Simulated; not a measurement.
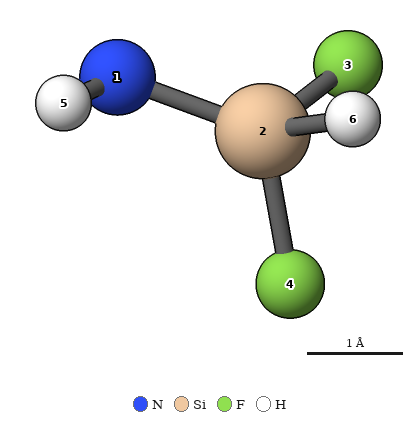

Fig. 1: The structure (ball-and-stick view, seen at a tilt; atoms are numbered from 1 in the order of the input).

**Run report: SiNH₂F₂ (charge −1), single-point calculation**

The run: single-point calculation of SiNH₂F₂, charge −1. Method and program: PBE/def2-TZVP, RKS.

The geometry was optimised with B3LYP/def2-SVP.

## Input
```yaml
crystal:
  periodic: [false, false, false]
  atoms:
    - {symbol: N, position_ang: [-0.081617, 0.821519, -1.126250]}
    - {symbol: Si, position_ang: [0.136703, -0.170255, 0.151256]}
    - {symbol: F, position_ang: [1.614930, -0.917460, 0.081094]}
    - {symbol: F, position_ang: [-0.829204, -1.526500, 0.321194]}
    - {symbol: H, position_ang: [-0.904058, 1.427486, -1.073843]}
    - {symbol: H, position_ang: [0.105346, 0.301209, 1.600349]}
basis:
  gaussian:
    orbitals: def2-TZVP
total_charge: -1
hamiltonian:
  xc: pbe
```

Run as:
```bash
dft run run.yaml --threads 1 --pin off --max-ram 3480MiB --events-out events.jsonl --progress --plain --runs-dir runs
```

## Output
```
Functional definition: PBE
  name "PBE"
  parameter kappa = 0.804
  parameter beta = 0.06672455060314922
  exchange = pbe_x(kappa = kappa, mu = beta*pi^2/3)
  correlation = pbe_c(beta = beta)
807 factors; their error is unknown
mean field evaluation 1: about -14822.2385 eV, gradient 6.6e1 eV
mean field evaluation 2: about -14737.5724 eV, gradient 1.6e2 eV
mean field evaluation 4: about -14830.9726 eV, gradient 8.1e0 eV
mean field evaluation 8: about -14831.1052 eV, gradient 1.6e-1 eV
mean field evaluation 16: about -14831.0950 eV, gradient 2.6e-4 eV
mean field -14831.09501462 eV, -545.0326889101 hartree, gradient 5.0e-5 eV, S^2 0.000000; 0 other end points of the search recorded, 0 dependent functions left out
reference -14831.09505040 eV, -545.0326902248 hartree; 21, 21 occupied and 121, 121 virtual orbitals, 807 factors
Total energy: -14831.09505040 eV, -545.0326902248 hartree
```

## Key numbers

| quantity | value |
| --- | --- |
| outcome | converged |
| total energy | −545.032690 hartree |
| basis functions | 142 |
| SCF solution under orbital rotations | stable |
| hardware | 1 thread of Arm Neoverse V2, 24 GiB of memory available, shared host |
| wall time | 2.6 s |
| peak memory | 0.13 GiB |
